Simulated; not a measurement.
# Calculations on CH7BO

### Relaxation

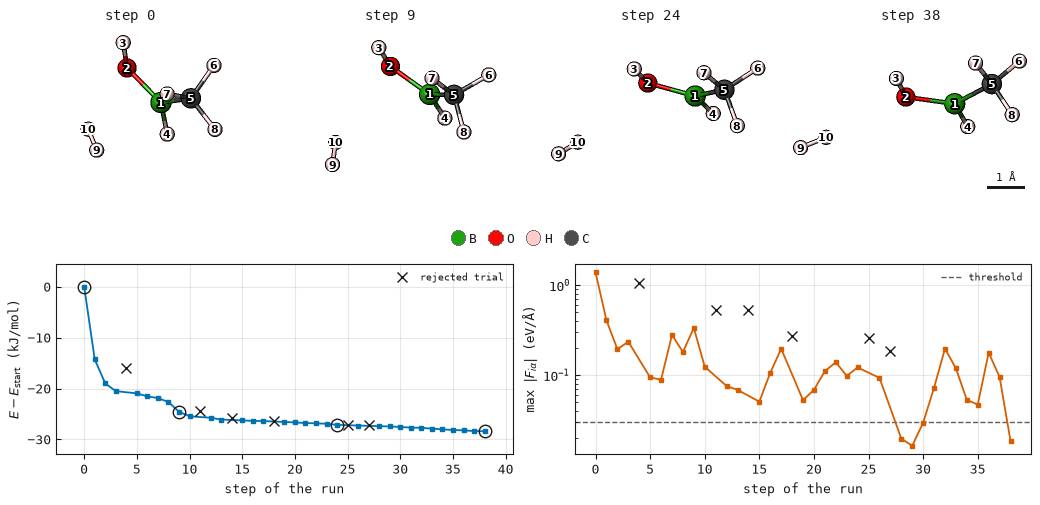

Frames of a relaxation of CH$_{7}$BO, marked on the history of the run. Style: ball-and-stick. Shown at a tilt.

The run was meant to prepare an end point of a later path (reaction) calculation, from a guessed geometry; whether the relaxed structure still is that end point isn't judged here.

All numbers below come from RKS B3LYP-D4/cc-pVDZ.

Input file:
```yaml
crystal:
  periodic: [false, false, false]
  atoms:
    - { symbol: B, position_ang: [-0.06406, -0.218745, 0.126864] }
    - { symbol: O, position_ang: [-0.083191, -0.43707, 1.496161] }
    - { symbol: H, position_ang: [-0.981774, -0.446044, 1.857784] }
    - { symbol: H, position_ang: [1.040647, -0.226047, -0.357285] }
    - { symbol: C, position_ang: [-1.382477, -0.076914, -0.72141] }
    - { symbol: H, position_ang: [-1.956428, -1.023887, -0.673563] }
    - { symbol: H, position_ang: [-2.051299, 0.706674, -0.321078] }
    - { symbol: H, position_ang: [-1.199973, 0.138726, -1.78478] }
    - { symbol: H, position_ang: [0.192837, 2.131202, 0.538048] }
    - { symbol: H, position_ang: [0.222819, 1.732905, 1.134158] }
basis:
  gaussian: { orbitals: cc-pVDZ }
hamiltonian:
  xc: b3lyp
  dispersion: d4
relax:
  f_tol: 0.03
  max_steps: 50
```

Command:
```bash
dft run input.yaml --threads 1 --pin off --max-ram 2048MiB --backend cpu --events-out ev --progress --plain --runs-dir out
```

What happens along the run?

Answer. The energy falls by 28.4 kJ/mol in 32 accepted moves (38 points after the start). The largest force component goes from 1.4 to 0.019 eV/Å. The line search rejected the trial steps at points 4, 11, 14, 18, 25, 27 of the run, counted from 0. The forces were under the threshold at step 28 (counted from 0), but the run went on from there. The atom that moves furthest after the best rigid fit is H9 (2.30 Å). By element the largest moves are H 2.30 Å, O 1.08 Å, C 0.70 Å, B 0.45 Å. Some distances before and after: H9–H10 0.718 → 0.763 Å, B1–O2 1.387 → 1.362 Å, C5–H8 1.100 → 1.106 Å. Bond angles that change, for instance: B1–C5–H8 113.5° → 109.7°, B1–C5–H7 112.1° → 115.0°, H6–C5–H7 106.1° → 108.2°. Among other motions, groups turn about B1–C5 by about 55°. The run took 73 s on 1 thread of Arm Neoverse V2 (shared host), peak memory 0.13 GiB. From step 0 to 9: H9 moves most (0.82 Å), energy −24.5 kJ/mol. From step 9 to 24: H9 moves most (0.95 Å), energy −2.59 kJ/mol. From step 24 to 38: H9 moves most (0.89 Å), energy −1.27 kJ/mol.

Limits of the set-up: the start holds two separate molecules, 2.2 Å apart at their closest, whose relative position is a soft coordinate.

### Relaxation

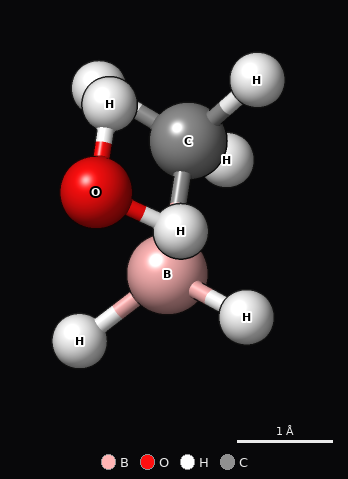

CH$_{7}$BO, before the relaxation. A ball-and-stick model, seen from a free direction.

The run was meant to prepare an end point of a later path (reaction) calculation, from a guessed geometry; whether the relaxed structure still is that end point isn't judged here.

Level of theory: RKS B3LYP-D4/cc-pVDZ.

Input file:
```yaml
crystal:
  periodic: [false, false, false]
  atoms:
    - { symbol: B, position_ang: [0.107643, 0.405912, -0.415242] }
    - { symbol: O, position_ang: [-0.109672, 0.045811, 2.148493] }
    - { symbol: H, position_ang: [-1.057382, -0.157693, 2.075774] }
    - { symbol: H, position_ang: [1.029415, -0.317481, -0.686429] }
    - { symbol: C, position_ang: [-1.365104, 0.032458, -0.79239] }
    - { symbol: H, position_ang: [-1.593538, -1.035207, -0.650713] }
    - { symbol: H, position_ang: [-2.133327, 0.647458, -0.300249] }
    - { symbol: H, position_ang: [-1.457518, 0.21256, -1.882825] }
    - { symbol: H, position_ang: [0.359813, 1.491161, 0.029168] }
    - { symbol: H, position_ang: [-0.04323, 0.955821, 1.769314] }
basis:
  gaussian: { orbitals: cc-pVDZ }
hamiltonian:
  xc: b3lyp
  dispersion: d4
relax:
  f_tol: 0.03
  max_steps: 50
```

Launched with:
```bash
dft run input.yaml --threads 1 --pin off --max-ram 2048MiB --backend cpu --events-out ev --progress --plain --runs-dir out
```

> Predict the outcome.

The largest move after the best rigid fit is that of H10, 0.90 Å. Largest moves by element: H 0.90 Å, O 0.57 Å, B 0.34 Å, C 0.07 Å. Among the contacts that change: B1–O2 2.598 → 1.776 Å, B1–C5 1.565 → 1.592 Å, O2–H10 0.988 → 0.971 Å, B1–H4 1.203 → 1.217 Å. Bond angles that change, for instance: H4–B1–C5 121.5° → 117.2°, C5–B1–H9 120.2° → 116.7°, H4–B1–H9 117.8° → 114.9°. The energy falls by 8.79 kcal/mol in 19 accepted moves (24 points after the start). The largest force component goes from 0.68 to 0.019 eV/Å. The line search rejected the trial steps at points 6, 9, 14, 17, 19 of the run, counted from 0. The forces were under the threshold at step 18 (counted from 0), but the run went on from there.

The structure at the end:

```xyz
10

B    -0.0389    0.4423   -0.1146
O    -0.2440   -0.0040    1.5920
H    -0.9890    0.5165    1.9360
H     0.9613   -0.2039   -0.3652
C    -1.3996   -0.0300   -0.7927
H    -1.5713   -1.1185   -0.7282
H    -2.3005    0.4808   -0.4017
H    -1.3583    0.2198   -1.8690
H     0.1383    1.6484   -0.0214
H     0.5392    0.3296    2.0597
```

The end point in the same view:

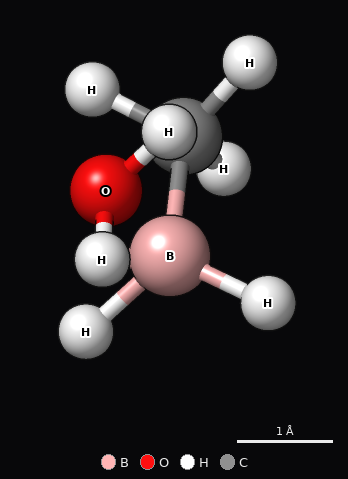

### Path

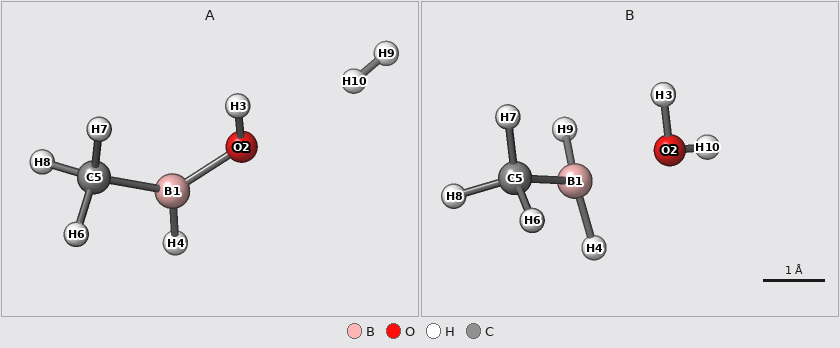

The two relaxed end points of a path for CH7BO, made up at the start of CH$_{5}$BO and H2. Style: ball-and-stick. Shown from a free direction.

All numbers below come from RKS B3LYP-D4/cc-pVDZ.

Run with 9 movable images; climbing image; force threshold 0.05 eV/Å; iteration limit 60.

Start:
```xyz
10

B    -0.3065   -0.3196   -0.1802
O    -0.2738    0.5151    0.8951
H    -1.1563    0.7964    1.1814
H     0.7787   -0.6945   -0.5595
C    -1.6323   -0.7691   -0.8934
H    -1.6976   -1.8723   -0.9175
H    -2.5608   -0.3787   -0.4409
H    -1.6098   -0.4544   -1.9535
H     1.2180    3.0509    2.2471
H     0.9775    2.4070    1.9163
```

End:
```xyz
10

B    -0.0621    0.4556   -0.1539
O    -0.2568    0.3532    1.6083
H    -1.0662    0.8406    1.8352
H     1.0131   -0.1037   -0.2631
C    -1.3403   -0.3072   -0.7182
H    -1.3847   -1.3710   -0.4270
H    -2.3045    0.1619   -0.4434
H    -1.3012   -0.2839   -1.8230
H    -0.0299    1.6671   -0.3157
H     0.4697    0.8683    1.9958
```

> Predict the minimum-energy path and its barrier.

The energy climbs by 42.4 kcal/mol to image 7 and then falls by 21.2 kcal/mol, so the end point sits at +21.2 kcal/mol. Breaking: B1–O2 (1.36 → 1.60 at the top → 1.78 Å), H9–H10 (0.76 → 1.02 at the top → 2.50 Å). Forming: B1–H9 (4.42 → 1.38 at the top → 1.22 Å), O2–H10 (2.49 → 1.27 at the top → 0.97 Å). The band converged in 26 iterations. The largest component of the band force went from 27 to 0.025 eV/Å. The climbing image converged on the top of the path. Its vibrational analysis gives one imaginary mode (1339i cm⁻¹), as a transition state must have.

Energies of the converged images:

```tsv
image	path (Å)	E (kcal/mol)
0	0.00	0.0
1	0.83	0.1
2	1.66	0.3
3	2.49	0.4
4	3.32	0.7
5	4.15	1.8
6	4.98	10.4
7	5.81	42.4
8	6.44	25.0
9	7.08	21.5
10	7.71	21.2
```

The geometry at the top of the path:

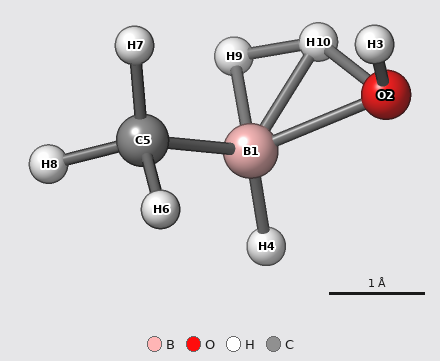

Limits of the set-up: the start holds two separate molecules, 2.5 Å apart at their closest, whose relative position is a soft coordinate.
